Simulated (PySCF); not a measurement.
# Geometry relaxation of CH₃ClSi₂

- system: CH₃ClSi₂
- method: RKS PBE0-D4/def2-TZVP, density fitting (PySCF 2.14.0)

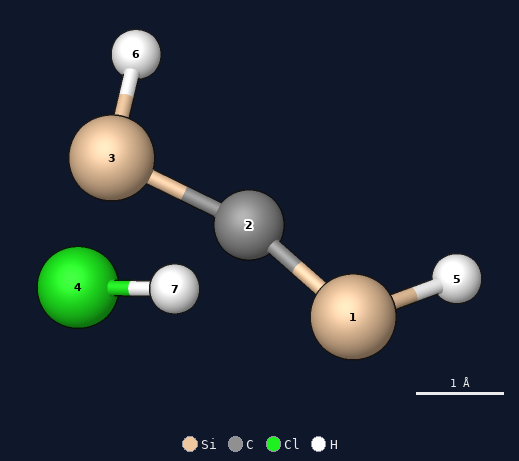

*The structure as given in the input (ball-and-stick view, seen at a tilt; atoms are numbered from 1 in the order of the input).*

Bond lengths as drawn: Cl–H 1.35 Å, C–Si 1.74 to 1.78 Å and H–Si 1.53 Å.

Input file:
```python
import json, numpy as np
from pyscf import gto, scf, dft, mp, cc
EV, BOHR = 27.211386245988, 0.529177210903
mol = gto.M(atom="""
Si -2.095040 0.384242 -0.337917
C -0.534039 -0.106707 0.260234
Si 1.174046 0.204258 0.635611
Cl 1.603489 -1.782212 -1.376220
H -2.940945 -0.777051 0.194776
H 1.413209 -0.902404 1.660596
H 0.394130 -1.333869 -0.977819
""", basis="def2-tzvp", charge=0, spin=0, max_memory=4335, verbose=0)
def mean_field(mol, dm=None):
    mf = dft.RKS(mol, xc="pbe0").density_fit()
    mf.conv_tol = 1e-9; mf.grids.level = 4
    mf.kernel(dm0=dm)
    if not mf.converged: mf = mf.newton().run(mf.mo_coeff, mf.mo_occ)
    assert mf.converged
    return mf
def d4(mol):
    from pyscf.dispersion.dftd4 import DFTD4Dispersion
    real = gto.M(atom=[(mol.atom_pure_symbol(i), mol.atom_coord(i)) for i in range(7)], unit='B', charge=mol.charge, spin=None, basis='def2-svp', verbose=0)
    r = DFTD4Dispersion(real, xc="pbe0", atm=True).get_dispersion(grad=True); return r["energy"], r["gradient"]
def energy_and_gradient(mol, dm=None):
    mf = mean_field(mol, dm); e, g = d4(mol)
    return mf, (mf.e_tot + e) * EV, (mf.nuc_grad_method().kernel()[:7] + g) * EV / BOHR
out = {}
# rational-function steps on a BFGS-updated Hessian; the first Hessian (eV/A^2) comes from GFN2-xTB
H = np.load("h0.npy"); x = mol.atom_coords(unit="A").ravel(); dm = old = None; trust = 0.2; steps = []
for it in range(90):
    mol.set_geom_(x.reshape(-1, 3), unit="A"); mf, e, g = energy_and_gradient(mol, dm); g = g.ravel(); dm = mf.make_rdm1()
    print(f"relax step {it + 1}: E = {e:.6f} eV, largest force component {abs(g).max():.4f} eV/A", flush=True); steps.append([e, x.reshape(-1, 3).tolist(), (-g).reshape(-1, 3).tolist()])
    if abs(g).max() < 0.008: out['converged'] = True; break
    if old is not None:
        s, z = x - old[0], g - old[1]
        if s @ z > 1e-8: H = H + np.outer(z, z) / (s @ z) - np.outer(H @ s, H @ s) / (s @ H @ s)
        trust = max(0.03, trust / 2) if e > old[2] + 1e-4 else min(0.35, trust * 1.3)
    w, V = np.linalg.eigh(H); w = np.maximum(abs(w), 0.08); f = V.T @ g; M = np.diag(np.append(w, 0.0)); M[-1, :-1] = M[:-1, -1] = f
    dx = V @ (-f / (w - np.linalg.eigvalsh(M)[0])); big = np.linalg.norm(dx.reshape(-1, 3), axis=1).max(); dx *= min(1, trust / big)
    old = (x, g, e); x = x + dx
out.update(energy=e, forces=steps[-1][2], positions=steps[-1][1], steps=steps)
out['s2'] = mf.spin_square()[0]; out['nelec'] = mol.nelec
print(f"Total energy {out['energy']:.6f} eV, <S^2> {out['s2']:.4f}")
json.dump(out, open("out.json", "w"), default=float)
```

Command:
```bash
OMP_NUM_THREADS=2 python run.py
```

Output:
```
relax step 1: E = -29348.339585 eV, largest force component 0.4455 eV/A
relax step 2: E = -29348.319516 eV, largest force component 1.6401 eV/A
relax step 3: E = -29348.375424 eV, largest force component 0.2160 eV/A
relax step 4: E = -29348.380335 eV, largest force component 0.1597 eV/A
relax step 5: E = -29348.383328 eV, largest force component 0.1162 eV/A
relax step 6: E = -29348.387281 eV, largest force component 0.1195 eV/A
relax step 7: E = -29348.389413 eV, largest force component 0.0311 eV/A
relax step 8: E = -29348.389595 eV, largest force component 0.0468 eV/A
relax step 9: E = -29348.389778 eV, largest force component 0.0395 eV/A
relax step 10: E = -29348.389924 eV, largest force component 0.0187 eV/A
relax step 11: E = -29348.390025 eV, largest force component 0.0122 eV/A
relax step 12: E = -29348.390140 eV, largest force component 0.0347 eV/A
relax step 13: E = -29348.390205 eV, largest force component 0.0159 eV/A
relax step 14: E = -29348.390252 eV, largest force component 0.0098 eV/A
relax step 15: E = -29348.390286 eV, largest force component 0.0049 eV/A
```

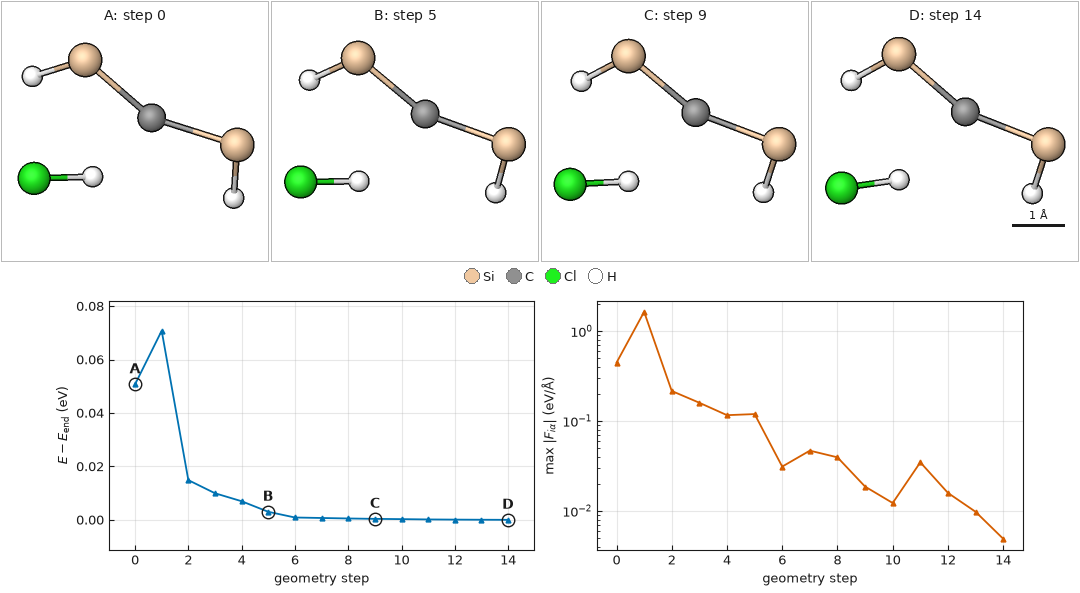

*Frames of the relaxation (ball-and-stick view, seen at a tilt) above the curves, on which the letters mark them (the first geometry is step 0 here and step 1 in the log).*

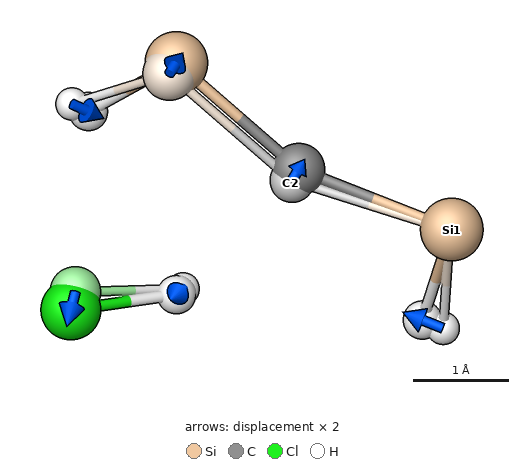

*Start (faint) and end (solid) with the displacements as blue arrows, magnified 2 times (ball-and-stick view, seen at a tilt). The two geometries are laid on each other by the best rigid fit.*

The largest move after the best rigid fit is that of H5, 0.24 Å. Largest moves by element: H 0.24 Å, Cl 0.20 Å, Si 0.17 Å, C 0.14 Å. Distances before and after: Cl4–H7 1.350 → 1.300 Å, C2–Si3 1.776 → 1.744 Å, Si3–H6 1.527 → 1.512 Å, Si1–H5 1.532 → 1.517 Å. Among the angles that change: C2–Si1–H5 99.3° → 93.0°, Si1–C2–Si3 152.2° → 157.8°, C2–Si3–H6 99.5° → 95.1°. After 14 geometry steps the energy has fallen by 0.051 eV. The largest force component goes from 0.45 to 0.0049 eV/Å. (Atoms are counted from 1 in the order of the input.)

```
Total energy -29348.390286 eV, <S^2> 0.0000
```

Trajectory as extended XYZ (Å, eV, eV/Å), 14 of the 15 frames kept, from step=1 to step=15:
```
7
Properties=species:S:1:pos:R:3:forces:R:3 step=1 energy=-29348.33959
Si   -2.0950    0.3842   -0.3379    0.3126  -0.3130   0.2285
C    -0.5340   -0.1067    0.2602   -0.0716   0.1760   0.0089
Si    1.1740    0.2043    0.6356   -0.4126  -0.2566   0.0561
Cl    1.6035   -1.7822   -1.3762   -0.4150   0.1354   0.1492
H    -2.9409   -0.7771    0.1948    0.2438   0.2039  -0.0631
H     1.4132   -0.9024    1.6606   -0.1029   0.1897  -0.2279
H     0.3941   -1.3339   -0.9778    0.4455  -0.1357  -0.1520
7
Properties=species:S:1:pos:R:3:forces:R:3 step=2 energy=-29348.31952
Si   -2.0960    0.3767   -0.3553    0.2442   0.0349   0.0865
C    -0.5668   -0.0194    0.3591    0.0285   0.0619  -0.1113
Si    1.1520    0.2109    0.6486   -0.2512   0.1694   0.0575
Cl    1.5742   -1.8103   -1.3812    1.6353  -0.6570  -0.5110
H    -2.8714   -0.7927    0.2009   -0.0078  -0.0558   0.0576
H     1.3717   -0.9038    1.6330   -0.0087  -0.0686   0.0380
H     0.4510   -1.3775   -1.0470   -1.6401   0.5152   0.3829
7
Properties=species:S:1:pos:R:3:forces:R:3 step=3 energy=-29348.37542
Si   -2.1093    0.4049   -0.3274    0.0454   0.1129  -0.0661
C    -0.5612   -0.0661    0.2708   -0.0165   0.0230   0.0023
Si    1.1226    0.2020    0.6556    0.0094   0.2160  -0.0974
Cl    1.6372   -1.8251   -1.3437    0.0042  -0.0100  -0.0428
H    -2.8578   -0.7732    0.2376   -0.0597  -0.1143   0.0635
H     1.3387   -0.9071    1.6304    0.0111  -0.1774   0.1554
H     0.4447   -1.3521   -1.0652    0.0061  -0.0504  -0.0149
7
Properties=species:S:1:pos:R:3:forces:R:3 step=4 energy=-29348.38034
Si   -2.1007    0.3906   -0.3485   -0.0503  -0.1244   0.0752
C    -0.5522   -0.0339    0.2902   -0.0268   0.0200  -0.0221
Si    1.1346    0.2247    0.6778    0.0101  -0.0998   0.1597
Cl    1.6154   -1.8092   -1.3949   -0.0308  -0.0059  -0.0103
H    -2.8213   -0.8198    0.2377    0.0841   0.1215  -0.0459
H     1.3059   -0.9245    1.6580   -0.0346   0.1306  -0.1261
H     0.4335   -1.3472   -1.0626    0.0484  -0.0420  -0.0303
7
Properties=species:S:1:pos:R:3:forces:R:3 step=5 energy=-29348.38333
Si   -2.1293    0.4244   -0.3041   -0.0854  -0.0567  -0.0129
C    -0.5597   -0.0485    0.2344    0.0114  -0.0021   0.0895
Si    1.1037    0.2281    0.6927    0.0347  -0.0685   0.0868
Cl    1.6841   -1.8167   -1.3924    0.1162  -0.0561  -0.0463
H    -2.8281   -0.7915    0.2873    0.0562   0.0693  -0.0257
H     1.2582   -0.9313    1.6591   -0.0400   0.0918  -0.1016
H     0.4877   -1.3851   -1.1184   -0.0932   0.0222   0.0103
7
Properties=species:S:1:pos:R:3:forces:R:3 step=6 energy=-29348.38728
Si   -2.1148    0.4028   -0.3474   -0.0391   0.1195  -0.0797
C    -0.5600   -0.0131    0.2728    0.0295  -0.0231   0.0216
Si    1.1052    0.2446    0.7207    0.0572   0.1177  -0.0391
Cl    1.6675   -1.8523   -1.4168    0.0898  -0.0469  -0.0275
H    -2.7913   -0.7950    0.2719   -0.0579  -0.0999   0.0476
H     1.2215   -0.9103    1.6750    0.0038  -0.0920   0.0642
H     0.4883   -1.3997   -1.1168   -0.0832   0.0248   0.0130
7
Properties=species:S:1:pos:R:3:forces:R:3 step=7 energy=-29348.38941
Si   -2.1214    0.3958   -0.3623   -0.0238   0.0004   0.0053
C    -0.5600    0.0093    0.2709   -0.0030  -0.0194  -0.0010
Si    1.1028    0.2635    0.7359    0.0186   0.0311   0.0048
Cl    1.6792   -1.8648   -1.4160    0.0008  -0.0083  -0.0055
H    -2.7690   -0.8199    0.2761    0.0100   0.0101  -0.0093
H     1.1843   -0.9094    1.6829   -0.0030  -0.0113   0.0051
H     0.5012   -1.3971   -1.1263    0.0004  -0.0023   0.0007
7
Properties=species:S:1:pos:R:3:forces:R:3 step=9 energy=-29348.38978
Si   -2.1305    0.3930   -0.3634    0.0074  -0.0395   0.0262
C    -0.5625    0.0156    0.2652   -0.0022   0.0196  -0.0128
Si    1.0904    0.2890    0.7562   -0.0202  -0.0004  -0.0040
Cl    1.6944   -1.8760   -1.4265    0.0133  -0.0099  -0.0057
H    -2.7547   -0.8368    0.2752    0.0100   0.0272  -0.0162
H     1.1547   -0.8968    1.6904    0.0059  -0.0067   0.0048
H     0.5223   -1.4022   -1.1319   -0.0143   0.0101   0.0079
7
Properties=species:S:1:pos:R:3:forces:R:3 step=10 energy=-29348.38992
Si   -2.1274    0.3929   -0.3635    0.0187  -0.0031   0.0077
C    -0.5603    0.0174    0.2679   -0.0112   0.0006  -0.0074
Si    1.0936    0.2875    0.7558   -0.0085   0.0140  -0.0065
Cl    1.6849   -1.8802   -1.4279   -0.0063  -0.0013  -0.0008
H    -2.7574   -0.8333    0.2703    0.0008   0.0000  -0.0010
H     1.1616   -0.8979    1.6895    0.0016  -0.0106   0.0062
H     0.5172   -1.3972   -1.1258    0.0047   0.0007   0.0019
7
Properties=species:S:1:pos:R:3:forces:R:3 step=11 energy=-29348.39003
Si   -2.1249    0.3943   -0.3605    0.0100   0.0094  -0.0025
C    -0.5585    0.0189    0.2712   -0.0059  -0.0025  -0.0050
Si    1.0943    0.2909    0.7600    0.0016   0.0059   0.0022
Cl    1.6743   -1.8837   -1.4367   -0.0122   0.0020   0.0012
H    -2.7563   -0.8332    0.2671   -0.0050  -0.0102   0.0042
H     1.1647   -0.8997    1.6881    0.0009  -0.0019   0.0013
H     0.5141   -1.3907   -1.1202    0.0105  -0.0024  -0.0012
7
Properties=species:S:1:pos:R:3:forces:R:3 step=12 energy=-29348.39014
Si   -2.1224    0.3920   -0.3591    0.0059   0.0114  -0.0062
C    -0.5555    0.0232    0.2760   -0.0004  -0.0064   0.0001
Si    1.0932    0.3030    0.7727    0.0014  -0.0016   0.0042
Cl    1.6563   -1.8915   -1.4547   -0.0347   0.0135   0.0096
H    -2.7503   -0.8422    0.2583   -0.0040  -0.0100   0.0052
H     1.1667   -0.8968    1.6897   -0.0009   0.0052  -0.0032
H     0.5118   -1.3779   -1.1096    0.0326  -0.0118  -0.0098
7
Properties=species:S:1:pos:R:3:forces:R:3 step=13 energy=-29348.39020
Si   -2.1222    0.3893   -0.3585   -0.0025   0.0044  -0.0051
C    -0.5551    0.0233    0.2777    0.0044  -0.0030   0.0030
Si    1.0904    0.3102    0.7800    0.0011  -0.0045   0.0035
Cl    1.6503   -1.8923   -1.4633   -0.0159   0.0052   0.0043
H    -2.7475   -0.8493    0.2540   -0.0016  -0.0037   0.0022
H     1.1673   -0.8935    1.6918   -0.0007   0.0055  -0.0029
H     0.5128   -1.3727   -1.1072    0.0149  -0.0035  -0.0051
7
Properties=species:S:1:pos:R:3:forces:R:3 step=14 energy=-29348.39025
Si   -2.1210    0.3850   -0.3617    0.0012  -0.0025   0.0009
C    -0.5542    0.0250    0.2801   -0.0027  -0.0001  -0.0013
Si    1.0887    0.3177    0.7866    0.0010  -0.0002  -0.0001
Cl    1.6419   -1.8980   -1.4708   -0.0098   0.0029   0.0025
H    -2.7433   -0.8563    0.2492    0.0008   0.0013  -0.0004
H     1.1674   -0.8876    1.6956   -0.0002   0.0002   0.0013
H     0.5130   -1.3674   -1.1045    0.0093  -0.0014  -0.0029
7
Properties=species:S:1:pos:R:3:forces:R:3 step=15 energy=-29348.39029
Si   -2.1192    0.3825   -0.3644   -0.0007  -0.0030   0.0011
C    -0.5530    0.0264    0.2814    0.0006  -0.0003   0.0000
Si    1.0876    0.3228    0.7926   -0.0008   0.0010  -0.0016
Cl    1.6340   -1.9044   -1.4774   -0.0049   0.0014   0.0008
H    -2.7402   -0.8602    0.2452    0.0017   0.0025  -0.0011
H     1.1663   -0.8838    1.6998   -0.0005  -0.0010   0.0016
H     0.5135   -1.3620   -1.1033    0.0043  -0.0004  -0.0008
```

Summary:

```json
{"quantity": "outcome", "value": "converged"}
{"quantity": "total energy", "value": "−29348.3903 eV"}
{"quantity": "largest force (length of the vector) at the end", "value": "0.005 eV/Å"}
{"quantity": "hardware", "value": "2 threads of INTEL XEON PLATINUM @ 2.30GHz, 23 GiB of memory available, shared host"}
{"quantity": "wall time", "value": "2.5 min (CPU time 4.7 min)"}
{"quantity": "peak memory", "value": "1.5 GiB"}
```

Hardware used: 2 threads of Intel Xeon Platinum 8581C. The machine was shared with other jobs.
